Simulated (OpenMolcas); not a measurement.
# PH2 (SMILES [PH2]): a chain of runs

We compute the energy (UHF/pcseg-0), then a single-point energy (CASSCF(3,3)/pcseg-0), then a single-point energy (CASPT2(3,3)/pcseg-0), then a single-point energy (SC-NEVPT2(3,3)/pcseg-0), then the energy (MRCI(3,3)/pcseg-0) of PH2. 

The calculation is run with OpenMolcas 26.06.

## (1) The system as given

PH2 has 3 atoms, charge 0, and is taken as a doublet. As SMILES, `[PH2]`. The P1–H2 distance was set to 3.480 Å, away from the relaxed value. At this shape a bond of the SMILES string is far longer than usual.

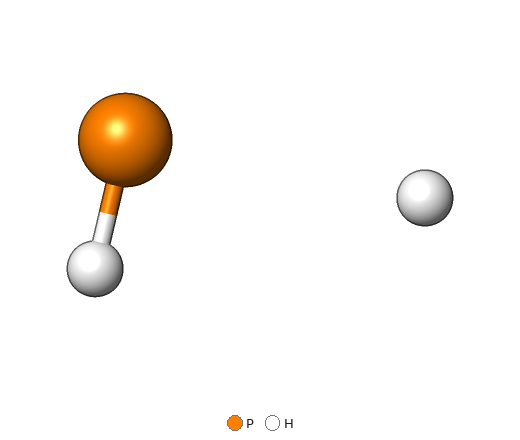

The structure, seen from a chosen angle (phosphorus orange, hydrogen white).

## (2) A single-point energy at UHF/pcseg-0 (run 1)

Input file step1.input:

```
* H2P Hartree-Fock

&GATEWAY
 BASLIB=$CurrDir
 COORD
 3
 angstrom
 P        1.118907      -2.297904       0.373069
 H        0.111510       1.027360       0.172420
 H       -0.021543      -2.719774      -0.304711
 BASIS=pcseg-0
 GROUP=NoSym

&SEWARD

&SCF
 UHF
 SPIN=2
 SCRAMBLE=0.25
 PRORBITALS=1 1
```

The basis set pcseg-0 is read from a file made from the Basis Set Exchange's data (not shown).

The run is started by

```bash
export MOLCAS_MEM=1860
pymolcas step1.input > step1.log
```

Output:

```text
--- Start Module: gateway ---
[...]
--- Stop Module: gateway /rc=_RC_ALL_IS_WELL_ ---
--- Start Module: seward ---
[...]
      Basis functions           17
--- Stop Module: seward /rc=_RC_ALL_IS_WELL_ ---
--- Start Module: scf ---
[...]
       Convergence after  16 Iterations
[...]
::    Total SCF energy                               -341.3398138020
[...]
      Total spin, S                                     0.9133140152
[...]
      Total electronic charge=   17.000000
      Total            charge=   -0.000000
[...]
      Dipole Moment (debye):
      Origin of the operator (angstrom)=    1.0533   -2.2092    0.3462
                   X= -8.8922E-01               Y= -3.7568E-01               Z= -5.3350E-01           Total=  1.1029E+00
      Quadrupole Moment (debye*angstrom):
[...]
--- Stop Module: scf /rc=_RC_ALL_IS_WELL_ ---
[...]
```

Run time: 1.7 s. Hardware: 1 thread of Intel Xeon Platinum 8488C (Sapphire Rapids), shared host; peak memory 0.37 GiB.

## (3) A single-point energy at CASSCF(3,3)/pcseg-0 (run 2)

Input file step2.inp:

```
* H2P CASSCF

&gateway
  baslib = $CurrDir
  coord
  3
  angstrom
  P        1.118907      -2.297904       0.373069
  H        0.111510       1.027360       0.172420
  H       -0.021543      -2.719774      -0.304711
  basis = pcseg-0
  group = NoSym

&seward

&rasscf
  fileorb = $CurrDir/step1.UnaOrb
  spin = 2
  nactel = 3 0 0
  inactive = 7
  ras2 = 3
  orblisting = Nothing
```

The basis set pcseg-0 is read from a file made from the Basis Set Exchange's data (not shown).

The run is started by

```bash
export MOLCAS_MEM=1860
pymolcas step2.inp > step2.log
```

Output:

```text
--- Start Module: gateway ---
[...]
--- Stop Module: gateway /rc=_RC_ALL_IS_WELL_ ---
--- Start Module: seward ---
[...]
      Basis functions           17
--- Stop Module: seward /rc=_RC_ALL_IS_WELL_ ---
--- Start Module: rasscf ---
[...]
      Number of active orbitals                  3
[...]
      Spin quantum number                      0.5
[...]
      Active orbitals                            3
[...]
      Number of CSFs                             8
[...]
      Number of root(s) required                 1
[...]
      Convergence after  9 iterations
[...]
      printout of CI-coefficients larger than  0.05 for root  1
      energy=    -341.338110
      conf/sym  111     Coeff  Weight
             1  2u0  -0.68933 0.47517
             4  udu  -0.40649 0.16524
             6  uud  -0.23469 0.05508
             8  0u2  -0.55183 0.30451
      Natural orbitals and occupation numbers for root  1
      sym 1:   1.170657   1.000000   0.829343
      ************************************************************************************************************************
      *                                                    Final results                                                     *
[...]
::    RASSCF root number  1 Total energy:   -341.33810987
[...]
      Total electronic charge=   17.000000
      Total            charge=   -0.000000
[...]
      Dipole Moment (debye):
      Origin of the operator (angstrom)=    1.0533   -2.2092    0.3462
                   X= -8.5125E-01               Y= -3.8977E-01               Z= -5.1397E-01           Total=  1.0680E+00
      Quadrupole Moment (debye*angstrom):
[...]
--- Stop Module: rasscf /rc=_RC_ALL_IS_WELL_ ---
[...]
```

It took 1.7 s on 1 thread of Intel Xeon Platinum 8488C (Sapphire Rapids), shared host; peak memory 0.37 GiB.

## (4) The energy at CASPT2(3,3)/pcseg-0 (run 3)

Input file step3.inp:

```
>>> EXPORT MOLCAS_PRINT=2

&GATEWAY
  BasLib
  $CurrDir
  Coord
  3
  angstrom
  P        1.118907      -2.297904       0.373069
  H        0.111510       1.027360       0.172420
  H       -0.021543      -2.719774      -0.304711
  Basis
  pcseg-0
  Group
  NoSym

&SEWARD

&RASSCF
  FileOrb
  $CurrDir/step2.RasOrb
  Spin
  2
  Nactel
  3 0 0
  Inactive
  7
  Ras2
  3
  OrbListing
  Nothing

&CASPT2
  Imaginary
  0.1
  Frozen
  5
```

The basis set pcseg-0 is read from a file made from the Basis Set Exchange's data (not shown).

The run is started by

```bash
export MOLCAS_MEM=1860
pymolcas step3.inp > step3.log
```

Output:

```text
--- Start Module: gateway ---
[...]
--- Stop Module: gateway /rc=_RC_ALL_IS_WELL_ ---
[...]
      Basis functions           17
[...]
--- Start Module: rasscf ---
[...]
      Number of active orbitals                  3
[...]
      Spin quantum number                      0.5
[...]
      Active orbitals                            3
[...]
      Number of CSFs                             8
[...]
      Number of root(s) required                 1
[...]
      Convergence after  4 iterations
[...]
      printout of CI-coefficients larger than  0.05 for root  1
      energy=    -341.338110
      conf/sym  111     Coeff  Weight
             1  2u0  -0.68933 0.47517
             4  udu  -0.40649 0.16524
             6  uud  -0.23469 0.05508
             8  0u2  -0.55183 0.30451
      Natural orbitals and occupation numbers for root  1
      sym 1:   1.170657   1.000000   0.829343
      ************************************************************************************************************************
      *                                                    Final results                                                     *
[...]
::    RASSCF root number  1 Total energy:   -341.33810987
[...]
      Total electronic charge=   17.000000
      Total            charge=   -0.000000
[...]
      Dipole Moment (debye):
      Origin of the operator (angstrom)=    1.0533   -2.2092    0.3462
                   X= -8.5127E-01               Y= -3.8978E-01               Z= -5.1398E-01           Total=  1.0681E+00
      Quadrupole Moment (debye*angstrom):
[...]
--- Stop Module: rasscf /rc=_RC_ALL_IS_WELL_ ---
--- Start Module: caspt2 ---
[...]
 ###    WARNING: User changed nr of frozen orbitals.                         ###
 ###############################################################################
[...]
      E2 (Variational):          -0.0328912616
      Total energy:            -341.3710011320
[...]
      Reference weight:           0.98438
[...]
::    CASPT2 Root  1     Total energy:   -341.37100113
[...]
--- Stop Module: caspt2 /rc=_RC_ALL_IS_WELL_ ---
[...]
```

Wall time 1.7 s (1 thread of Intel Xeon Platinum 8488C (Sapphire Rapids), shared host); peak memory 0.37 GiB.

## (5) A single-point energy at SC-NEVPT2(3,3)/pcseg-0 (run 4)

Input file step4.input:

```
&gateway
baslib=$CurrDir
coord
3
angstrom
P        1.118907      -2.297904       0.373069
H        0.111510       1.027360       0.172420
H       -0.021543      -2.719774      -0.304711
basis=pcseg-0
group=NoSym
&seward
&rasscf
fileorb=$CurrDir/step2.RasOrb
spin=2
nactel=3 0 0
inactive=7
ras2=3
orblisting=Nothing
&caspt2
sc-nevpt2
frozen=5
```

The basis set pcseg-0 is read from a file made from the Basis Set Exchange's data (not shown).

The run is started by

```bash
export MOLCAS_MEM=1860
pymolcas step4.input > step4.log
```

Output:

```text
--- Start Module: gateway ---
[...]
--- Stop Module: gateway /rc=_RC_ALL_IS_WELL_ ---
[...]
      Basis functions           17
[...]
--- Start Module: rasscf ---
[...]
      Number of active orbitals                  3
[...]
      Spin quantum number                      0.5
[...]
      Active orbitals                            3
[...]
      Number of CSFs                             8
[...]
      Number of root(s) required                 1
[...]
      Convergence after  4 iterations
[...]
      printout of CI-coefficients larger than  0.05 for root  1
      energy=    -341.338110
      conf/sym  111     Coeff  Weight
             1  2u0  -0.68933 0.47517
             4  udu  -0.40649 0.16524
             6  uud  -0.23469 0.05508
             8  0u2  -0.55183 0.30451
      Natural orbitals and occupation numbers for root  1
      sym 1:   1.170657   1.000000   0.829343
      ************************************************************************************************************************
      *                                                    Final results                                                     *
[...]
::    RASSCF root number  1 Total energy:   -341.33810987
[...]
      Total electronic charge=   17.000000
      Total            charge=   -0.000000
[...]
      Dipole Moment (debye):
      Origin of the operator (angstrom)=    1.0533   -2.2092    0.3462
                   X= -8.5127E-01               Y= -3.8978E-01               Z= -5.1398E-01           Total=  1.0681E+00
      Quadrupole Moment (debye*angstrom):
[...]
--- Stop Module: rasscf /rc=_RC_ALL_IS_WELL_ ---
--- Start Module: caspt2 ---
[...]
 ###    WARNING: User changed nr of frozen orbitals.                         ###
 ###############################################################################
[...]
      E2 (Variational):          -0.0327470458
[...]
      E2 (Variational):          -0.0327392406
      Total energy:            -341.3708491110
[...]
      Reference weight:           0.98415
[...]
::    SC-NEVPT2 Root  1     Total energy:   -341.37084911
[...]
--- Stop Module: caspt2 /rc=_RC_ALL_IS_WELL_ ---
[...]
```

Wall time 1.7 s (1 thread of Intel Xeon Platinum 8488C (Sapphire Rapids), shared host); peak memory 0.37 GiB.

## (6) A single-point energy at MRCI(3,3)/pcseg-0 (run 5)

Input file step5.inp:

```
&GATEWAY
 BasLib
 $CurrDir
 Coord
 3
 angstrom
 P        1.118907      -2.297904       0.373069
 H        0.111510       1.027360       0.172420
 H       -0.021543      -2.719774      -0.304711
 Basis
 pcseg-0
 Group
 NoSym

&SEWARD

&RASSCF
 FileOrb
 $CurrDir/step2.RasOrb
 Spin
 2
 Nactel
 3 0 0
 Inactive
 7
 Ras2
 3
 OrbListing
 Nothing

&MOTRA
 LumOrb
 Frozen
 5

&GUGA
 Electrons
 7
 Spin
 2
 Inactive
 2
 Active
 3
 CIAll
 1

&MRCI
 SDCI
```

The basis set pcseg-0 is read from a file made from the Basis Set Exchange's data (not shown).

The run is started by

```bash
export MOLCAS_MEM=1860
pymolcas step5.inp > step5.log
```

Output:

```text
--- Start Module: gateway ---
[...]
--- Stop Module: gateway /rc=_RC_ALL_IS_WELL_ ---
[...]
      Basis functions           17
[...]
      Number of active orbitals                  3
[...]
      Spin quantum number                      0.5
[...]
      Active orbitals                            3
[...]
      Number of CSFs                             8
[...]
      Number of root(s) required                 1
[...]
      Convergence after  4 iterations
[...]
      printout of CI-coefficients larger than  0.05 for root  1
      energy=    -341.338110
      conf/sym  111     Coeff  Weight
             1  2u0  -0.68933 0.47517
             4  udu  -0.40649 0.16524
             6  uud  -0.23469 0.05508
             8  0u2  -0.55183 0.30451
      Natural orbitals and occupation numbers for root  1
      sym 1:   1.170657   1.000000   0.829343
      ************************************************************************************************************************
      *                                                    Final results                                                     *
[...]
::    RASSCF root number  1 Total energy:   -341.33810987
[...]
      Dipole Moment (debye):
      Origin of the operator (angstrom)=    1.0533   -2.2092    0.3462
                   X= -8.5127E-01               Y= -3.8978E-01               Z= -5.1398E-01           Total=  1.0681E+00
      Quadrupole Moment (debye*angstrom):
[...]
      *** WARNING: Default frozen orbitals is overwritten by user input.
      *** Default values:   5
[...]
--- Start Module: guga ---
[...]
--- Stop Module: guga /rc=_RC_ALL_IS_WELL_ ---
--- Start Module: mrci ---
[...]
       (But an ACPF correction will be computed)
       USE THE DEFAULT ACPF G-VALUE GFAC=  0.28571428571428570
[...]
                      CI ENERGY:  -341.38128261
[...]
                ACPF CORRECTION:    -0.00090696
[...]
      Total electronic charge=   17.000000
      Total            charge=   -0.000000
[...]
     ACPF CORRECTION:     -0.00090696
[...]
  CI State   1     Total energy:   -341.38128261     QDav:     -0.00128051     QACPF:     -0.00090696
[...]
--- Stop Module: mrci /rc=_RC_ALL_IS_WELL_ ---
[...]
```

Run time: 1.8 s. Hardware: 1 thread of Intel Xeon Platinum 8488C (Sapphire Rapids), shared host; peak memory 0.37 GiB.

## (7) Results

```
                                                     quantity          value
                             run 1, UHF/pcseg-0: total energy  -341.33981 Eh
                            run 1, UHF/pcseg-0: dipole moment         1.10 D
       run 1, UHF/pcseg-0: HOMO energy (highest over α and β)      -10.57 eV
        run 1, UHF/pcseg-0: LUMO energy (lowest over α and β)        1.55 eV
                                     run 1, UHF/pcseg-0: ⟨S²⟩          1.747
                     run 2, CASSCF(3,3)/pcseg-0: total energy  -341.33811 Eh
   run 2, CASSCF(3,3)/pcseg-0: dipole moment (CASSCF density)         1.07 D
                     run 3, CASPT2(3,3)/pcseg-0: total energy  -341.37100 Eh
   run 3, CASPT2(3,3)/pcseg-0: dipole moment (CASSCF density)         1.07 D
                  run 4, SC-NEVPT2(3,3)/pcseg-0: total energy  -341.37085 Eh
run 4, SC-NEVPT2(3,3)/pcseg-0: dipole moment (CASSCF density)         1.07 D
                       run 5, MRCI(3,3)/pcseg-0: total energy  -341.38128 Eh
     run 5, MRCI(3,3)/pcseg-0: dipole moment (CASSCF density)         1.07 D
```

What this shows: ⟨S²⟩ (run 1, UHF/pcseg-0) is 1.75 where a pure doublet has 0.75: the reference is spin-contaminated.
